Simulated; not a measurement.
**Single-point calculation, with input and output: LaBrCl (charge −6)**

LaBrCl (slab, 3 atoms in the cell, total charge −6), computed with DFT, PBE, dispersion d3bj, plane waves, PAW.

The run did not end well. Figures and captions count atoms from 1; the log counts them from 0 in places.

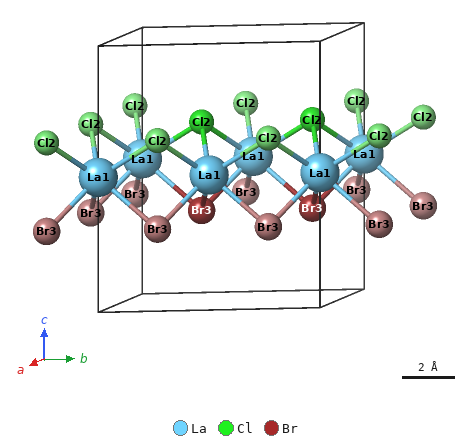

**Figure 1.** The input geometry (ball-and-stick view of the 1 × 2 repeat of the cell, with the vacuum cut short, seen slightly off an axis; neighbours outside the cell are drawn fainter; atoms are numbered from 1 in the order of the input).

## Outcome

| quantity | value |
| --- | --- |
| outcome | stopped at the time limit |
| hardware | 4 threads of AMD EPYC (Zen 5), 16 GiB of memory available, shared host |
| wall time | 45 s (CPU time 2.9 min) |
| peak memory | 1.2 GiB |

This input holds a deliberate fault: a charge that the system can't hold (`total_charge`). The cell cannot bind or give up so many electrons; the background charge dominates. The run was cut off by its time limit, so the output is incomplete.

## Input file
```yaml
crystal:
  lattice:
    - [4.3223027895, 0.0, 0.0]
    - [-2.1611513947, 3.7432240185, 0.0]
    - [0.0, 0.0, 32.0]
  atoms:
    - { symbol: La, position: [0.0, 0.0, 0.5023356176], spin: 0.36 }
    - { symbol: Cl, position: [0.3333333333, 0.6666666667, 0.5532918764] }
    - { symbol: Br, position: [0.3333333333, 0.6666666667, 0.444372506] }
  periodic: [true, true, false]
basis:
  ecutwfc: 420
kpoints:
  mp_grid: { grid: [9, 9, 1] }
hamiltonian:
  xc: pbe
  dispersion: d3bj
scf:
  occupations: { method: gaussian, width: 0.02 }
  lower_state_search: "off"
  max_iter: 80
output:
  forces: true
  eigenvalues: true
  stress: true
magnetization:
  spin_polarized: true
total_charge: -6
```

Launch command:
```bash
dft run input.yaml --threads 4 --pin off --max-ram 10240MiB --backend cpu --events-out ev --progress --plain --runs-dir out
```

## What the program printed
```
Engine: dft, x86_64-unknown-linux-gnu
Pseudopotentials: kind: paw
Pseudopotential: La, paw, valence charge 11, recommended cutoff 420 eV (normal), La.paw
Pseudopotential: Cl, paw, valence charge 7, recommended cutoff 420 eV (normal), Cl.paw
Pseudopotential: Br, paw, valence charge 7, recommended cutoff 420 eV (normal), Br.paw
Functional definition: PBE
  parameter kappa = 0.804
  parameter beta = 0.06672455060314922
  exchange = pbe_x(kappa = kappa, mu = beta*pi^2/3)
  correlation = pbe_c(beta = beta)
Crystal: 3 atoms, lattice volume = 517.739 Å³
Basis set: ecut = 420 eV, 10145 PW (Γ), exchange–correlation on 60×60×432 points (8 copies of the dense FFT grid, shifted against one another)
Bands: 20, of which v1, the nominal top of the filled ones, is band 16 counted from 1 (15 counted from 0)
Symmetry: 6 space group operations
Space group: P3m1 (ITA 156), of the structure as read, at distance tolerance 8.0e-5 Å
Magnetic group: BNS 156.49 (UNI 1279), of the structure as read, at distance tolerance 8.0e-5 Å
k-points: 12 of 81 (time reversal used)
Non-local potential: La, projectors of the file, l = 0: 3, l = 1: 2, l = 2: 2, l = 3: 3
Non-local potential: Cl, projectors of the file, l = 0: 2, l = 1: 2, l = 2: 2
Non-local potential: Br, projectors of the file, l = 0: 2, l = 1: 2, l = 2: 2
PAW form: soft (Blöchl's): semilocal exchange-correlation on the pseudo side does not see the compensation charge
PAW one-centre angular grid: La, 590 points (default); XC on 64 Gauss nodes
PAW one-centre angular grid: Cl, 110 points (default); XC on 64 Gauss nodes
PAW one-centre angular grid: Br, 110 points (default); XC on 64 Gauss nodes
Initial density: superposition of atomic densities (neutral atoms scaled as one to the charged cell's electrons: chi_scale 0, normalization atom)
Starting moments: Σ|m| = 0.36 μB on 1 of 3 sites
Initial wavefunctions: pseudopotential atomic-orbital guess
Functional: x = pbe(κ = 0.804, μ = 0.2195149727645171), c = pbe(β = 0.06672455060314922)
SCF iter   1: F=—  HF=-22421.312279 eV  |F-HF|=—  |Δ(HF+E_count)|=         —  Δρ=1.53e-1 (↑1.53e-1 ↓1.50e-1)  dr2=7.07e4  dr2_m=2.19e-2  M=-0.016 μB ∫|m|=0.016 μB  β_m=0.30  ethr=3.10e-3  ⟨swp⟩=93.0  Hψ=34386  notcnv=2  defer=142
preconditioner: auto → Resta (q_TF=auto, 1.706 Å⁻¹)  ε∞=1.7  [insulator: Δε(μ)=0.249 eV  Ē_g=10.445 eV  σ=0.020 eV  W_gap=0.81  n_scr=34 (ndim 8)  ℏωp=8.5 eV  f_vac=0.763  D(μ)=12.41/eV (n_scr^D=98)  ε∞_Penn≈1.7  vacuum switching on, ρ_ref=7.9e-3 e/Å³]
spin=Collinear: Resta preconditioning applied to the charge; magnetization (m = ρ↑ − ρ↓) channel mixes plain (no charge-response kernel on spin).
SCF iter   2: F=—  HF=-16881.964310 eV  |F-HF|=—  |Δ(HF+E_count)|=    5.54e3  Δρ=2.54e-1 (↑2.54e-1 ↓2.54e-1)  dr2=9.45e3  dr2_m=1.42e-2  M=0.516 μB ∫|m|=0.522 μB  β_m=1.00  ethr=3.10e-3  ⟨swp⟩=46.0  Hψ=23759  notcnv=76  defer=102
SCF iter   3: F=—  HF=-13967.403007 eV  |F-HF|=—  |Δ(HF+E_count)|=    2.91e3  Δρ=8.53e-2 (↑8.53e-2 ↓8.52e-2)  dr2=4.21e3  dr2_m=1.12e-2  M=0.115 μB ∫|m|=0.201 μB  β_m=0.30  ethr=3.10e-3  ⟨swp⟩=46.0  Hψ=21006  notcnv=169  defer=106
SCF iter   4: F=—  HF=-12926.661727 eV  |F-HF|=—  |Δ(HF+E_count)|=    1.04e3  Δρ=5.49e-2 (↑5.44e-2 ↓5.49e-2)  dr2=2.94e3  dr2_m=5.24e-3  M=-0.034 μB ∫|m|=0.118 μB  β_m=0.30  ethr=3.10e-3  ⟨swp⟩=35.7  Hψ=11753  notcnv=5  defer=109
SCF iter   5: F=—  HF=-11857.939136 eV  |F-HF|=—  |Δ(HF+E_count)|=    1.07e3  Δρ=2.77e-2 (↑2.70e-2 ↓2.77e-2)  dr2=1.71e3  dr2_m=2.25e-3  M=0.000 μB ∫|m|=0.070 μB  β_m=0.30  ethr=3.10e-3  ⟨swp⟩=20.6  Hψ=7671  notcnv=0  defer=105
SCF iter   6: F=—  HF=-11462.291317 eV  |F-HF|=—  |Δ(HF+E_count)|=    3.96e2  Δρ=2.11e-2 (↑2.08e-2 ↓2.11e-2)  dr2=1.25e3  dr2_m=7.30e-4  M=0.053 μB ∫|m|=0.065 μB  β_m=0.30  ethr=3.10e-3  ⟨swp⟩=14.4  Hψ=4169  notcnv=3  defer=97
SCF iter   7: F=—  HF=-11295.908606 eV  |F-HF|=—  |Δ(HF+E_count)|=    1.66e2  Δρ=1.99e-2 (↑1.99e-2 ↓1.99e-2)  dr2=1.07e3  dr2_m=4.19e-4  M=0.075 μB ∫|m|=0.082 μB  β_m=0.30  ethr=3.10e-3  ⟨swp⟩=10.1  Hψ=2994  notcnv=0  defer=100
SCF iter   8: F=—  HF=-12009.759209 eV  |F-HF|=—  |Δ(HF+E_count)|=    7.14e2  Δρ=1.19e-1 (↑1.18e-1 ↓1.19e-1)  dr2=5.17e4  dr2_m=1.12e-2  M=-0.407 μB ∫|m|=0.655 μB  β_m=0.30  ethr=3.10e-3  ⟨swp⟩=46.0  Hψ=32272  notcnv=192  defer=94
SCF iter   9: F=—  HF=-11478.098048 eV  |F-HF|=—  |Δ(HF+E_count)|=    5.32e2  Δρ=2.45e-2 (↑2.45e-2 ↓2.39e-2)  dr2=1.27e3  dr2_m=2.80e-3  M=0.137 μB ∫|m|=0.233 μB  β_m=1.00  ethr=3.10e-3  ⟨swp⟩=45.9  Hψ=24277  notcnv=57  defer=100
SCF iter  10: F=—  HF=-14927.261964 eV  |F-HF|=—  |Δ(HF+E_count)|=    3.45e3  Δρ=1.24e-1 (↑1.24e-1 ↓1.23e-1)  dr2=5.73e4  dr2_m=9.28e-2  M=0.972 μB ∫|m|=1.112 μB  β_m=1.00  ethr=3.10e-3  ⟨swp⟩=46.0  Hψ=34882  notcnv=327  defer=99
SCF iter  11: F=—  HF=-11190.510579 eV  |F-HF|=—  |Δ(HF+E_count)|=    3.74e3  Δρ=1.80e-2 (↑1.67e-2 ↓1.80e-2)  dr2=9.40e2  dr2_m=3.43e-2  M=0.089 μB ∫|m|=0.147 μB  β_m=0.30  ethr=3.10e-3  ⟨swp⟩=44.6  Hψ=22187  notcnv=29  defer=112
SCF iter  12: F=—  HF=-11006.130875 eV  |F-HF|=—  |Δ(HF+E_count)|=    1.84e2  Δρ=6.15e-2 (↑6.15e-2 ↓6.13e-2)  dr2=1.44e4  dr2_m=2.82e-2  M=0.041 μB ∫|m|=0.198 μB  β_m=0.30  ethr=3.10e-3  ⟨swp⟩=39.7  Hψ=14152  notcnv=3  defer=60
SCF iter  13: F=—  HF=-11175.352173 eV  |F-HF|=—  |Δ(HF+E_count)|=    1.69e2  Δρ=1.67e-2 (↑1.67e-2 ↓1.64e-2)  dr2=9.05e2  dr2_m=1.51e-2  M=-0.119 μB ∫|m|=0.148 μB  β_m=0.30  ethr=3.10e-3  ⟨swp⟩=26.0  Hψ=9603  notcnv=1  defer=103
SCF iter  14: F=—  HF=-10929.852718 eV  |F-HF|=—  |Δ(HF+E_count)|=    2.45e2  Δρ=1.59e-2 (↑1.59e-2 ↓1.52e-2)  dr2=3.91e2  dr2_m=6.81e-3  M=0.020 μB ∫|m|=0.057 μB  β_m=0.30  ethr=3.10e-3  ⟨swp⟩=21.5  Hψ=6118  notcnv=0  defer=80
SCF iter  15: F=—  HF=-11032.163936 eV  |F-HF|=—  |Δ(HF+E_count)|=    1.02e2  Δρ=1.42e-2 (↑1.42e-2 ↓1.41e-2)  dr2=7.12e2  dr2_m=3.89e-3  M=-0.042 μB ∫|m|=0.059 μB  β_m=0.30  ethr=3.10e-3  ⟨swp⟩=17.4  Hψ=4329  notcnv=0  defer=96
Mixer restart at iter 15: flushing history
spin-set hold released at iteration 15 (site moments contracting): the magnetisation degrees of freedom join the quasi-Newton model from the next iteration; the mixer history was flushed
SCF iter  16: F=—  HF=-12748.548971 eV  |F-HF|=—  |Δ(HF+E_count)|=    1.72e3  Δρ=1.18e-1 (↑1.18e-1 ↓1.18e-1)  dr2=5.37e4  dr2_m=2.41e-3  M=0.157 μB ∫|m|=0.345 μB  β_m=0.15  ethr=3.10e-3  ⟨swp⟩=46.0  Hψ=33071  notcnv=176  defer=98  recentre
SCF iter  17: F=—  HF=-10997.011949 eV  |F-HF|=—  |Δ(HF+E_count)|=    1.75e3  Δρ=1.32e-2 (↑1.28e-2 ↓1.32e-2)  dr2=6.78e2  dr2_m=2.24e-3  M=-0.024 μB ∫|m|=0.047 μB  β_m=0.11  ethr=3.10e-3  ⟨swp⟩=39.1  Hψ=19428  notcnv=1  defer=104
SCF iter  18: F=—  HF=-10965.759096 eV  |F-HF|=—  |Δ(HF+E_count)|=    3.13e1  Δρ=1.26e-2 (↑1.26e-2 ↓1.26e-2)  dr2=5.88e2  dr2_m=2.08e-3  M=-0.011 μB ∫|m|=0.020 μB  β_m=0.02  ethr=3.10e-3  ⟨swp⟩=21.9  Hψ=11416  notcnv=0
automatic band count: the SCF goes on with 24 bands, as 20 were too few: the levels above may hold too much charge
SCF iter  19: F=—  HF=-10950.608387 eV  |F-HF|=—  |Δ(HF+E_count)|=    1.52e1  Δρ=1.26e-2 (↑1.26e-2 ↓1.25e-2)  dr2=5.38e2  dr2_m=2.33e-3  M=-0.045 μB ∫|m|=0.048 μB  β_m=0.04  ethr=3.10e-3  ⟨swp⟩=5.4  Hψ=1293  notcnv=0  defer=63
SCF iter  20: F=—  HF=-10935.517112 eV  |F-HF|=—  |Δ(HF+E_count)|=    1.51e1  Δρ=1.22e-2 (↑1.22e-2 ↓1.21e-2)  dr2=4.65e2  dr2_m=1.38e-3  M=-0.025 μB ∫|m|=0.031 μB  β_m=0.03  ethr=3.10e-3  ⟨swp⟩=9.4  Hψ=2026  notcnv=0  defer=75
SCF iter  21: F=—  HF=-10971.011723 eV  |F-HF|=—  |Δ(HF+E_count)|=    3.55e1  Δρ=1.24e-2 (↑1.21e-2 ↓1.24e-2)  dr2=6.12e2  dr2_m=1.48e-3  M=-0.018 μB ∫|m|=0.028 μB  β_m=0.02  ethr=3.10e-3  ⟨swp⟩=8.5  Hψ=1999  notcnv=0  defer=74
SCF iter  22: F=—  HF=-10982.846394 eV  |F-HF|=—  |Δ(HF+E_count)|=    1.18e1  Δρ=1.37e-2 (↑1.32e-2 ↓1.37e-2)  dr2=6.40e2  dr2_m=1.23e-3  M=-0.053 μB ∫|m|=0.055 μB  β_m=0.01  ethr=3.10e-3  ⟨swp⟩=7.4  Hψ=1538  notcnv=0  defer=52
SCF iter  23: F=—  HF=-10981.308007 eV  |F-HF|=—  |Δ(HF+E_count)|=    1.54e0  Δρ=1.35e-2 (↑1.30e-2 ↓1.35e-2)  dr2=6.35e2  dr2_m=1.07e-3  M=-0.034 μB ∫|m|=0.037 μB  β_m=0.00  ethr=3.10e-3  ⟨swp⟩=2.6  Hψ=750  notcnv=0  defer=40
SCF iter  24: F=—  HF=-10980.267342 eV  |F-HF|=—  |Δ(HF+E_count)|=    1.04e0  Δρ=1.34e-2 (↑1.31e-2 ↓1.34e-2)  dr2=6.46e2  dr2_m=8.61e-4  M=-0.029 μB ∫|m|=0.041 μB  β_m=0.00  ethr=3.10e-3  ⟨swp⟩=4.0  Hψ=1058  notcnv=0  defer=41
SCF iter  25: F=—  HF=-10977.649411 eV  |F-HF|=—  |Δ(HF+E_count)|=    2.62e0  Δρ=3.08e-2 (↑3.03e-2 ↓3.08e-2)  dr2=7.14e2  dr2_m=5.61e-4  M=-0.004 μB ∫|m|=0.033 μB  β_m=0.00  ethr=3.10e-3  ⟨swp⟩=9.1  Hψ=2577  notcnv=0  defer=42
SCF iter  26: F=—  HF=-10955.955655 eV  |F-HF|=—  |Δ(HF+E_count)|=    2.17e1  Δρ=2.00e-2 (↑2.00e-2 ↓1.97e-2)  dr2=6.26e2  dr2_m=2.42e-4  M=0.038 μB ∫|m|=0.048 μB  β_m=0.00  ethr=3.10e-3  ⟨swp⟩=8.4  Hψ=2953  notcnv=0  defer=34
SCF iter  27: F=—  HF=-10945.264342 eV  |F-HF|=—  |Δ(HF+E_count)|=    1.07e1  Δρ=6.05e-2 (↑6.05e-2 ↓5.84e-2)  dr2=2.14e2  dr2_m=1.11e-2  M=0.649 μB ∫|m|=0.666 μB  β_m=0.00  ethr=3.10e-3  ⟨swp⟩=17.0  Hψ=6702  notcnv=0  defer=78
SCF iter  28: F=—  HF=-10986.339033 eV  |F-HF|=—  |Δ(HF+E_count)|=    4.11e1  Δρ=4.73e-2 (↑4.73e-2 ↓4.66e-2)  dr2=7.66e3  dr2_m=3.13e-3  M=0.427 μB ∫|m|=0.434 μB  β_m=0.00  ethr=3.10e-3  ⟨swp⟩=34.8  Hψ=15472  notcnv=0  defer=80  recentre
SCF iter  29: F=—  HF=-10968.376147 eV  |F-HF|=—  |Δ(HF+E_count)|=    1.80e1  Δρ=1.31e-2 (↑1.31e-2 ↓1.28e-2)  dr2=5.91e2  dr2_m=2.18e-3  M=0.133 μB ∫|m|=0.133 μB  β_m=0.00  ethr=3.10e-3  ⟨swp⟩=24.2  Hψ=8486  notcnv=0  defer=147
SCF iter  30: F=—  HF=-10953.559491 eV  |F-HF|=—  |Δ(HF+E_count)|=    1.48e1  Δρ=1.28e-2 (↑1.28e-2 ↓1.28e-2)  dr2=5.40e2  dr2_m=1.93e-3  M=-0.021 μB ∫|m|=0.040 μB  β_m=0.00  ethr=3.10e-3  ⟨swp⟩=10.7  Hψ=2933  notcnv=1  defer=135
SCF iter  31: F=—  HF=-10932.159818 eV  |F-HF|=—  |Δ(HF+E_count)|=    2.14e1  Δρ=1.15e-2 (↑1.15e-2 ↓1.15e-2)  dr2=4.36e2  dr2_m=8.76e-4  M=0.002 μB ∫|m|=0.036 μB  β_m=0.00  ethr=3.10e-3  ⟨swp⟩=10.9  Hψ=2991  notcnv=0  defer=145
SCF iter  32: F=—  HF=-10926.730546 eV  |F-HF|=—  |Δ(HF+E_count)|=    5.43e0  Δρ=1.07e-2 (↑1.07e-2 ↓1.06e-2)  dr2=1.17e2  dr2_m=1.06e-3  M=-0.031 μB ∫|m|=0.093 μB  β_m=0.00  ethr=3.10e-3  ⟨swp⟩=10.2  Hψ=2675  notcnv=0  defer=115
SCF iter  33: F=—  HF=-10931.858254 eV  |F-HF|=—  |Δ(HF+E_count)|=    5.13e0  Δρ=1.67e-2 (↑1.67e-2 ↓1.67e-2)  dr2=4.66e2  dr2_m=5.96e-4  M=-0.034 μB ∫|m|=0.058 μB  β_m=0.00  ethr=3.10e-3  ⟨swp⟩=11.3  Hψ=3073  notcnv=0  defer=113  recentre
SCF iter  34: F=—  HF=-10934.126767 eV  |F-HF|=—  |Δ(HF+E_count)|=    2.27e0  Δρ=1.70e-2 (↑1.70e-2 ↓1.69e-2)  dr2=5.48e2  dr2_m=3.79e-4  M=0.014 μB ∫|m|=0.040 μB  β_m=0.00  ethr=3.10e-3  ⟨swp⟩=6.5  Hψ=1638  notcnv=0  defer=92
SCF iter  35: F=—  HF=-10927.014012 eV  |F-HF|=—  |Δ(HF+E_count)|=    7.11e0  Δρ=1.27e-2 (↑1.27e-2 ↓1.26e-2)  dr2=6.57e1  dr2_m=6.13e-4  M=-0.012 μB ∫|m|=0.030 μB  β_m=0.00  ethr=3.10e-3  ⟨swp⟩=9.1  Hψ=1743  notcnv=0  defer=111
SCF iter  36: F=—  HF=-10939.134502 eV  |F-HF|=—  |Δ(HF+E_count)|=    1.21e1  Δρ=1.72e-2 (↑1.72e-2 ↓1.72e-2)  dr2=6.26e2  dr2_m=3.88e-4  M=-0.006 μB ∫|m|=0.031 μB  β_m=0.00  ethr=3.10e-3  ⟨swp⟩=9.2  Hψ=1967  notcnv=0  defer=96  recentre
SCF iter  37: F=—  HF=-10926.151798 eV  |F-HF|=—  |Δ(HF+E_count)|=    1.30e1  Δρ=1.20e-2 (↑1.20e-2 ↓1.19e-2)  dr2=1.44e1  dr2_m=7.73e-4  M=-0.006 μB ∫|m|=0.039 μB  β_m=0.00  ethr=3.10e-3  ⟨swp⟩=9.7  Hψ=2013  notcnv=0  defer=110
SCF iter  38: F=—  HF=-10926.056183 eV  |F-HF|=—  |Δ(HF+E_count)|=   9.56e-2  Δρ=1.28e-2 (↑1.28e-2 ↓1.27e-2)  dr2=4.89e0  dr2_m=1.11e-3  M=-0.016 μB ∫|m|=0.037 μB  β_m=0.00  ethr=3.10e-3  ⟨swp⟩=8.8  Hψ=1891  notcnv=0  defer=105
SCF iter  39: F=—  HF=-10926.020725 eV  |F-HF|=—  |Δ(HF+E_count)|=   3.55e-2  Δρ=1.24e-2 (↑1.24e-2 ↓1.23e-2)  dr2=6.69e0  dr2_m=9.76e-4  M=-0.038 μB ∫|m|=0.053 μB  β_m=0.00  ethr=3.10e-3  ⟨swp⟩=5.6  Hψ=1219  notcnv=0  defer=89
SCF iter  40: F=—  HF=-10926.050425 eV  |F-HF|=—  |Δ(HF+E_count)|=   2.97e-2  Δρ=1.21e-2 (↑1.21e-2 ↓1.20e-2)  dr2=4.24e0  dr2_m=9.95e-4  M=-0.009 μB ∫|m|=0.028 μB  β_m=0.00  ethr=3.10e-3  ⟨swp⟩=4.2  Hψ=819  notcnv=0  defer=83
SCF iter  41: F=—  HF=-10926.463741 eV  |F-HF|=—  |Δ(HF+E_count)|=   4.13e-1  Δρ=1.24e-2 (↑1.24e-2 ↓1.23e-2)  dr2=1.59e1  dr2_m=8.19e-4  M=-0.004 μB ∫|m|=0.031 μB  β_m=0.00  ethr=3.10e-3  ⟨swp⟩=6.5  Hψ=1078  notcnv=0  defer=89  recentre
SCF iter  42: F=—  HF=-10926.273236 eV  |F-HF|=—  |Δ(HF+E_count)|=   1.91e-1  Δρ=1.18e-2 (↑1.18e-2 ↓1.17e-2)  dr2=4.72e0  dr2_m=9.06e-4  M=-0.003 μB ∫|m|=0.037 μB  β_m=0.00  ethr=3.10e-3  ⟨swp⟩=6.0  Hψ=1167  notcnv=0  defer=87
SCF iter  43: F=—  HF=-10926.755184 eV  |F-HF|=—  |Δ(HF+E_count)|=   4.82e-1  Δρ=1.16e-2 (↑1.16e-2 ↓1.15e-2)  dr2=4.57e0  dr2_m=7.86e-4  M=0.001 μB ∫|m|=0.035 μB  β_m=0.01  ethr=3.10e-3  ⟨swp⟩=5.2  Hψ=833  notcnv=0  defer=81
SCF iter  44: F=—  HF=-10927.486500 eV  |F-HF|=—  |Δ(HF+E_count)|=   7.31e-1  Δρ=1.08e-2 (↑1.08e-2 ↓1.07e-2)  dr2=1.24e1  dr2_m=6.09e-4  M=-0.006 μB ∫|m|=0.036 μB  β_m=0.05  ethr=3.10e-3  ⟨swp⟩=6.6  Hψ=1310  notcnv=0  defer=106  recentre
SCF iter  45: F=—  HF=-10928.004035 eV  |F-HF|=—  |Δ(HF+E_count)|=   5.18e-1  Δρ=1.28e-2 (↑1.28e-2 ↓1.27e-2)  dr2=2.96e1  dr2_m=6.52e-4  M=-0.009 μB ∫|m|=0.032 μB  β_m=0.00  ethr=3.10e-3  ⟨swp⟩=7.9  Hψ=1612  notcnv=0  defer=121
SCF iter  46: F=—  HF=-10927.827650 eV  |F-HF|=—  |Δ(HF+E_count)|=   1.76e-1  Δρ=1.37e-2 (↑1.37e-2 ↓1.36e-2)  dr2=5.30e1  dr2_m=7.09e-4  M=-0.006 μB ∫|m|=0.036 μB  β_m=0.00  ethr=3.10e-3  ⟨swp⟩=4.9  Hψ=1079  notcnv=0  defer=111
SCF iter  47: F=—  HF=-10928.831399 eV  |F-HF|=—  |Δ(HF+E_count)|=    1.00e0  Δρ=1.16e-2 (↑1.16e-2 ↓1.15e-2)  dr2=6.71e0  dr2_m=5.72e-4  M=-0.017 μB ∫|m|=0.049 μB  β_m=0.01  ethr=3.10e-3  ⟨swp⟩=8.2  Hψ=1452  notcnv=0  defer=103
SCF iter  48: F=—  HF=-10933.474712 eV  |F-HF|=—  |Δ(HF+E_count)|=    4.64e0  Δρ=1.17e-2 (↑1.17e-2 ↓1.16e-2)  dr2=1.64e2  dr2_m=1.06e-4  M=0.031 μB ∫|m|=0.078 μB  β_m=0.01  ethr=3.10e-3  ⟨swp⟩=10.1  Hψ=2644  notcnv=0  defer=134  recentre
SCF iter  49: F=—  HF=-10932.639195 eV  |F-HF|=—  |Δ(HF+E_count)|=   8.36e-1  Δρ=1.17e-2 (↑1.17e-2 ↓1.17e-2)  dr2=7.50e1  dr2_m=1.65e-4  M=0.016 μB ∫|m|=0.049 μB  β_m=0.03  ethr=3.10e-3  ⟨swp⟩=8.0  Hψ=1772  notcnv=0  defer=113
SCF iter  50: F=—  HF=-10933.508513 eV  |F-HF|=—  |Δ(HF+E_count)|=   8.69e-1  Δρ=9.28e-3 (↑9.25e-3 ↓9.28e-3)  dr2=5.80e1  dr2_m=1.13e-4  M=-0.026 μB ∫|m|=0.076 μB  β_m=0.03  ethr=3.10e-3  ⟨swp⟩=9.4  Hψ=2448  notcnv=0  defer=161
SCF iter  51: F=—  HF=-10932.276352 eV  |F-HF|=—  |Δ(HF+E_count)|=    1.23e0  Δρ=7.96e-3 (↑7.96e-3 ↓7.90e-3)  dr2=2.49e0  dr2_m=5.82e-5  M=0.014 μB ∫|m|=0.055 μB  ethr=3.23e-6  ⟨swp⟩=51.2  Hψ=25166  notcnv=0
Mixer restart at iter 51: flushing history
iteration 51: the SCF's residuals had fallen too slowly under its mixing. It goes on by minimising its free energy, and can end on another state than longer mixing would; under `scf.algorithm: density_mixing` no SCF does so, but by `scf.convergence.dm_fallback`
SCF iter  52: F=—  HF=-10936.009067 eV  |F-HF|=—  |Δ(HF+E_count)|=    3.73e0  Δρ=3.27e-3 (↑3.27e-3 ↓3.25e-3)  dr2=5.07e0  dr2_m=1.89e-5  M=0.029 μB ∫|m|=0.051 μB  ethr=3.23e-6  ⟨swp⟩=33.1  Hψ=18576  notcnv=0
SCF iter  53: F=—  HF=-10940.785625 eV  |F-HF|=—  |Δ(HF+E_count)|=    4.78e0  Δρ=8.34e-3 (↑8.32e-3 ↓8.34e-3)  dr2=4.19e2  dr2_m=3.01e-5  M=0.033 μB ∫|m|=0.040 μB  ethr=3.23e-6  ⟨swp⟩=50.2  Hψ=21237  notcnv=0
```

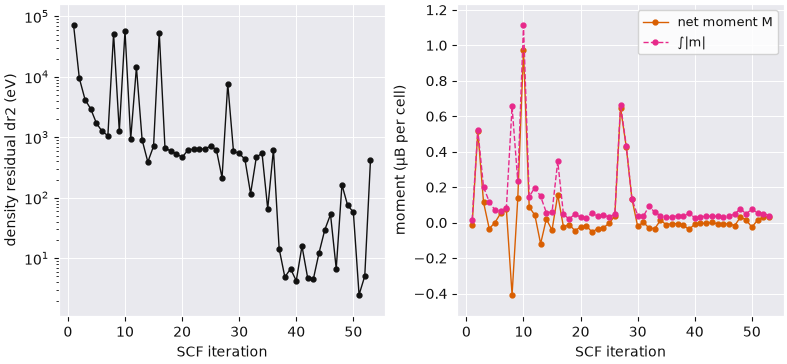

**Figure 2.** Convergence of the self-consistent field: density residual dr2 and magnetic moment against the SCF iteration. The run ended after 53 iterations. The net moment starts and ends at 0.0 μB per cell, with excursions between −0.4 and 1.0 on the way, and ∫|m| falls to zero.
